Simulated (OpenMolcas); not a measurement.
# SiH2Br− (SMILES [SiH2-]Br): SCAN/aug-pcseg-2 (RICD fitting)

What is the energy difference between two shapes of SiH2Br− at SCAN/aug-pcseg-2 (RICD fitting)? 

The calculation is run with OpenMolcas 26.06.

1 further run of the same task is left out (set aside as unsound or not needed).

## (1) Starting point

The species is SiH2Br− (4 atoms), meant as a singlet with charge -1. As SMILES, `[SiH2-]Br`. Geometry: relaxed at GFN2-xTB.

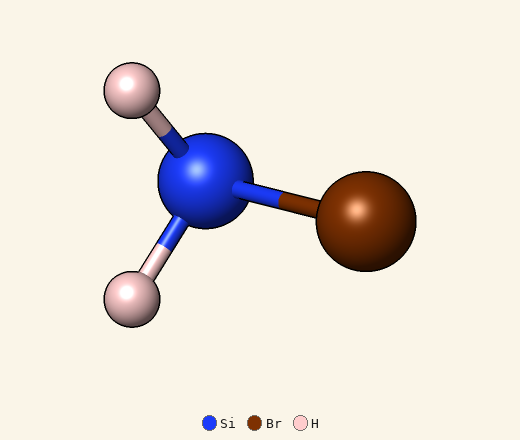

Viewed from a chosen angle; silicon blue, bromine brown, hydrogen pink.

## (2) A single-point energy at SCAN/aug-pcseg-2 (RICD fitting)

The input, run.inp:

```
* BrH2Si Kohn-Sham DFT

&GATEWAY
  BasLib = $CurrDir
  Coord
  4
  angstrom
  Si      -0.191960      -0.343010      -0.619410
  Br       1.687710      -0.271360       0.911070
  H       -1.209900      -0.529990       0.461390
  H       -0.285850       1.144360      -0.753060
  Basis = aug-pcseg-2
  Group = NoSym
  RICD

&SEWARD

&SCF
  Charge = -1
  KSDFT = 2
  1.0 MGGA_X_SCAN
  1.0 MGGA_C_SCAN
  PrOrbitals = 0
```

The basis set aug-pcseg-2 is read from a file made from the Basis Set Exchange's data (not shown).

Started as:

```console
export MOLCAS_MEM=1860
pymolcas run.inp > run.log
```

The log of the run:

```text
--- Start Module: gateway ---
[...]
--- Stop Module: gateway /rc=_RC_ALL_IS_WELL_ ---
[...]
--- Start Module: seward ---
[...]
      Basis functions          155
--- Stop Module: seward /rc=_RC_ALL_IS_WELL_ ---
[...]
--- Start Module: scf ---
[...]
       Convergence after  15 Iterations
[...]
::    Total KS-DFT energy                           -2865.2056627229
[...]
      Total spin, S                                     0.0000000000
[...]
      Total electronic charge=   52.000000
      Total            charge=   -1.000000
[...]
      Dipole Moment (debye):
      Origin of the operator (angstrom)=    1.1598   -0.2791    0.4984
                   X=  2.8753E+00               Y=  4.3758E-01               Z=  2.7928E+00           Total=  4.0322E+00
      Center of Charge (angstrom)
[...]
--- Stop Module: scf /rc=_RC_ALL_IS_WELL_ ---
[...]
```

It took 19 s on 1 thread of Arm Neoverse V2, shared host.

## (3) The distorted shape

The input, run.input:

```
* BrH2Si Kohn-Sham DFT
>>> EXPORT MOLCAS_PRINT=2
&GATEWAY
BasLib
$CurrDir
Coord
4
angstrom
Si      -0.246606      -0.269149      -0.532885
Br       1.804579      -0.321028       1.022282
H       -1.253342      -0.492413       0.520842
H       -0.346290       1.270632      -0.786753
Basis
aug-pcseg-2
Group
NoSym
RICD
&SEWARD
&SCF
Charge
-1
KSDFT
2
1.0 MGGA_X_SCAN
1.0 MGGA_C_SCAN
PrOrbitals
0
```

The basis set aug-pcseg-2 is read from a file made from the Basis Set Exchange's data (not shown).

Started as:

```console
export MOLCAS_MEM=1860
pymolcas run.input > run.log
```

The log of the run:

```text
--- Start Module: gateway ---
[...]
--- Stop Module: gateway /rc=_RC_ALL_IS_WELL_ ---
[...]
--- Start Module: seward ---
[...]
      Basis functions          155
--- Stop Module: seward /rc=_RC_ALL_IS_WELL_ ---
[...]
--- Start Module: scf ---
[...]
       Convergence after  17 Iterations
[...]
::    Total KS-DFT energy                           -2865.2004854234
[...]
      Total spin, S                                     0.0000000000
[...]
      Total electronic charge=   52.000000
      Total            charge=   -1.000000
[...]
      Dipole Moment (debye):
      Origin of the operator (angstrom)=    1.2295   -0.2946    0.6014
                   X=  2.6391E+00               Y=  1.1693E-01               Z=  2.5809E+00           Total=  3.6931E+00
      Center of Charge (angstrom)
[...]
--- Stop Module: scf /rc=_RC_ALL_IS_WELL_ ---
[...]
```

Run time: 20 s. Hardware: 1 thread of Arm Neoverse V2, shared host.

## (4) Summary of results

At SCAN/aug-pcseg-2 (RICD fitting):

```
                                                              quantity           value
                                             first shape: total energy  -2865.20566 Eh
                                              first shape: HOMO energy         0.29 eV
                                              first shape: LUMO energy         3.10 eV
    first shape: HOMO–LUMO gap (to an unbound level, set by the basis)         2.82 eV
                                         distorted shape: total energy  -2865.20049 Eh
                                          distorted shape: HOMO energy         0.19 eV
                                          distorted shape: LUMO energy         2.87 eV
distorted shape: HOMO–LUMO gap (to an unbound level, set by the basis)         2.68 eV
                                energy change with the atoms displaced        0.141 eV
```

With the atoms displaced the energy rises by 0.14 eV (13.6 kJ/mol). The first shape isn't relaxed at this level, so the change isn't measured from a minimum. The HOMO (first shape) lies at positive energy, 0.29 eV, as semi-local functionals often give for anions; only total energies tell whether the electron is bound. The HOMO (distorted shape) lies at positive energy, 0.19 eV, as semi-local functionals often give for anions; only total energies tell whether the electron is bound.
